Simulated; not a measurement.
# Diamond(111) ending in NH₂: the two faces of one slab

A diamond(111) slab of 6 atomic planes whose upper face ends in NH₂ on 25 % of the surface atoms and hydrogen on the rest, and whose lower face ends in hydrogen (a = 2.522 Å in the plane for the 1 × 1 cell; the run's own cell, to which the k-points belong, is 2 × 2). Each panel weighs the states by their share in the outer region on that side and the vacuum beyond, unfolded onto the zone of the 1 × 1 surface cell. Calculated with the PBE functional (a plane-wave cutoff of 420 eV and 6 × 6 × 1 k-points). Zero is the highest filled state on the path.

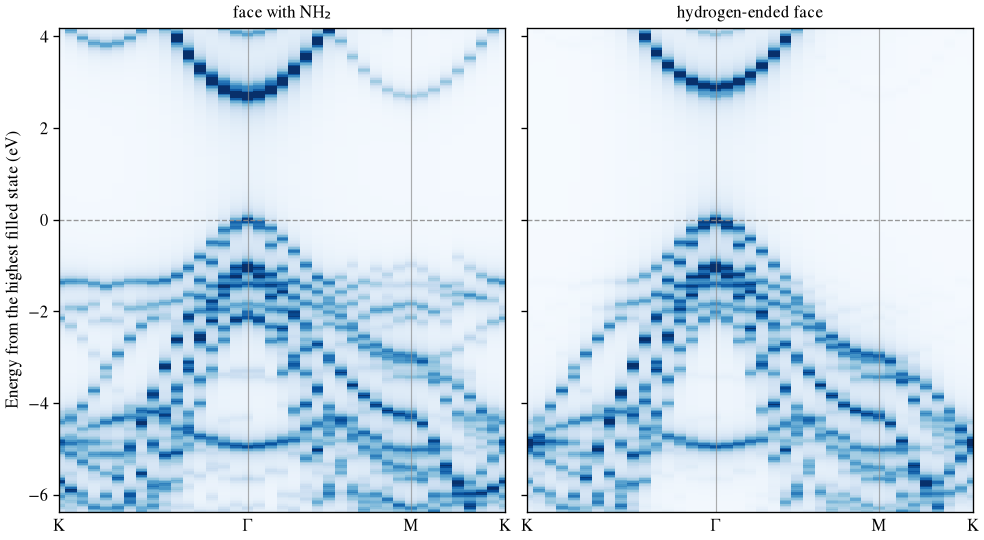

Some levels keep to one side. These, for example, have over 60 % of the weight in the outer layers of one face and under 10 % in those of the other:

| held by | point | energy (eV) | share there (%) | share at the other face (%) |
| --- | --- | --- | --- | --- |
| face with NH₂ | K | −1.36 | 92 | 1 |
| hydrogen-ended face | Γ | 2.89 | 76 | 8 |
| hydrogen-ended face | K | −4.82 | 69 | 9 |

The region with NH₂ holds two atomic planes of diamond and that of the other face three, so diamond's own bands carry less weight in the former. For comparison, half of the levels shown have more than 23 % of their weight in the outer layers with NH₂ and more than 33 % in those of the other face. In so thin a slab bulk bands appear as separate lines too, which reach both faces. Empty levels, the lowest ones included, can lie mostly in the vacuum beyond the atoms, which counts to the nearer face. For this picture levels are drawn 120 meV wide (full width at half height); dark means much weight. Each panel has its own colour scale. Spin–orbit coupling is left out.

Measured cost: 53 s on 4 threads of Intel Xeon Platinum 8375C at 2.90GHz (Ice Lake), shared host (SCF, states at listed k-points and DOS, PBE, H9C24N, 34 atoms, k-mesh 6×6×1, cutoff 420 eV).
